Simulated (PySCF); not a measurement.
# C3H6AlFO2 (SMILES F[C@H]1CC=[O+][AlH2-][O]1): what the fields show

The calculation's input:

```
{"job": {"xc": "PBE0", "basis": "pcSseg-1", "kind": "nmr", "pop": true}, "charge": 0, "multiplicity": 1}
F     -0.628928    -0.802555     1.935147
C     -0.315893    -1.082798     0.617158
C     -1.290800    -0.175009    -0.269465
C     -0.728534     1.164050    -0.110220
O      0.386000     1.442653    -0.538311
Al     1.912941     0.336583    -0.442952
O      0.955501    -0.858608     0.368449
H     -0.618473    -2.134042     0.467553
H     -2.309591    -0.281794     0.091733
H     -1.160824    -0.552778    -1.281262
H     -1.248054     1.877837     0.544108
H      2.816785     1.157313     0.489883
H      2.225483    -0.090366    -1.889549
```

Command:

```sh
OMP_NUM_THREADS=1 python ens_run.py task.json out
```

Geometry: GFN2-xTB.

These are results of PBE0/pcSseg-1, SCF density, gas phase, non-relativistic (PySCF 2.14.0), not measurements.

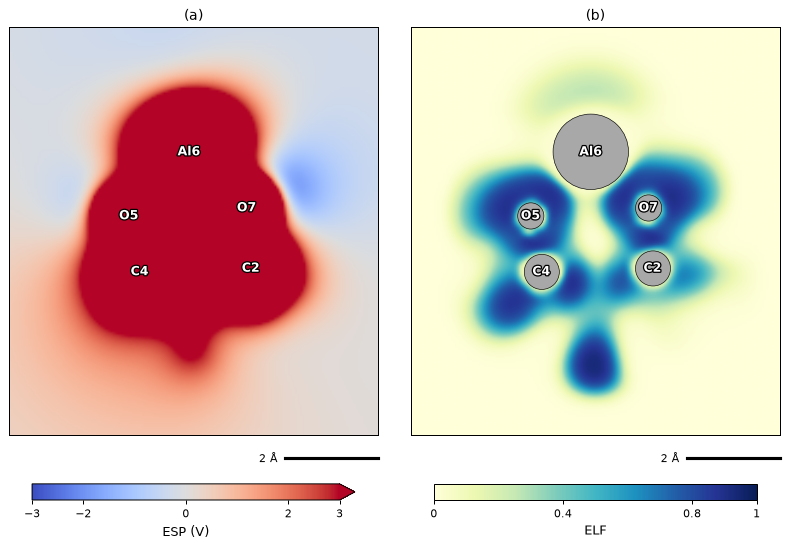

Figure 1. (a) molecular electrostatic potential; (b) electron localisation function on the plane of atoms O5, Al6 and O7. Grey discs cover the atomic cores in the ELF map.

### Interpret the plot.

The plane passes through C, O and Al nuclei.
C–O (1.23 Å): the ELF peaks at about 0.85 between the atoms (a short, multiple covalent bond).
Al–O (1.73 Å): the ELF peaks at about 0.85 in the valence shell of O, 0.6 Å from its nucleus, and is about 0.40 at the midpoint.
C–O (1.31 Å): the ELF peaks at about 0.90 between the atoms; a polar covalent bond.
The ELF also peaks beside O5 and O7, away from the bonds: lone-pair regions.
In this plane, outside the dense part of the molecule, the potential is most negative (−1.7 V) near O7.

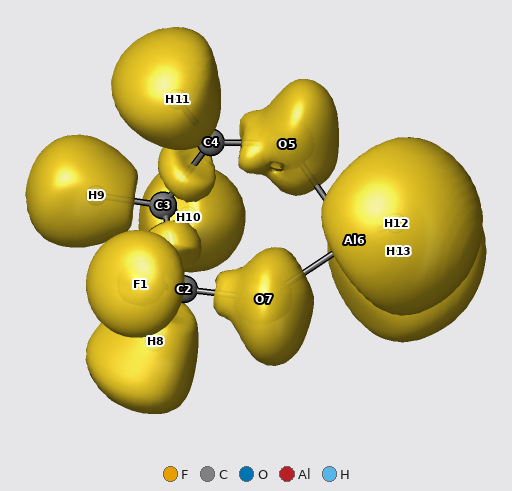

Figure 2. Isosurface of the ELF at 0.75 (yellow), seen at a tilt. Core shells and regions of very low density are left out.

### Identify the bonds, lone pairs and shells in this picture.

At this value the surface marks out two regions between bonded C–C atoms (shared pairs), six regions around hydrogen nuclei, one region on F in which the atom's valence shell and bonds are merged and two regions on O in which the atom's valence shell and bonds are merged. Profiles from the grid: C–F (1.38 Å): the ELF peaks at about 0.85 between the atoms, as expected for a polar covalent bond.

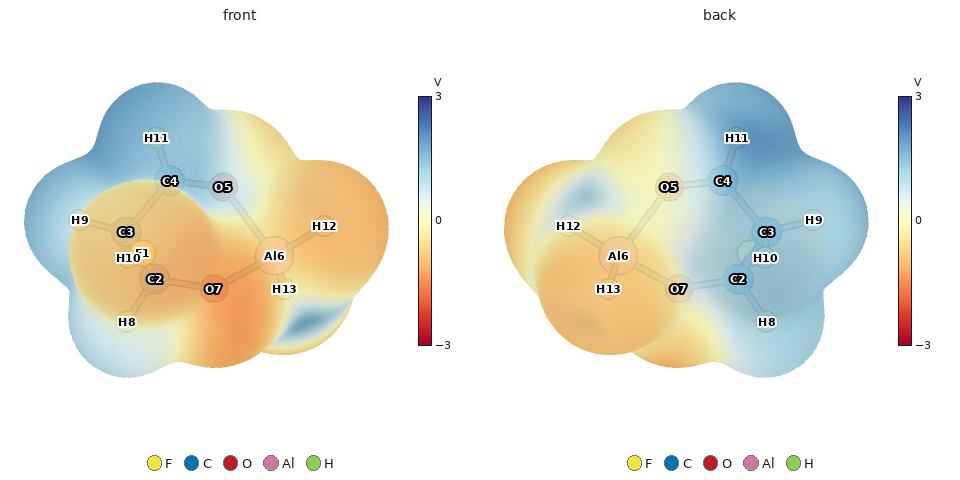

Figure 3. The electrostatic potential painted on the density surface at 0.002 e/bohr³, seen from the front and from behind; red is negative and blue positive.

### Describe the electrostatic potential map.

The most negative region (about −1.4 V, or −32 kcal/mol for a unit charge) lies over O7, the most positive (about +2.1 V, or +48 kcal/mol for a unit charge) over the π face of C4. O7 is a likely acceptor of a hydrogen bond.

### What dipole moment does the calculation give?

Its dipole moment is 4.76 D.

The PBE0/pcSseg-1 NMR shielding run behind this (13 atoms in its input) took 24 s of wall time on one thread of Arm Neoverse V1, with a peak memory of 0.72 GiB. The host was shared with other jobs, which can slow a run.
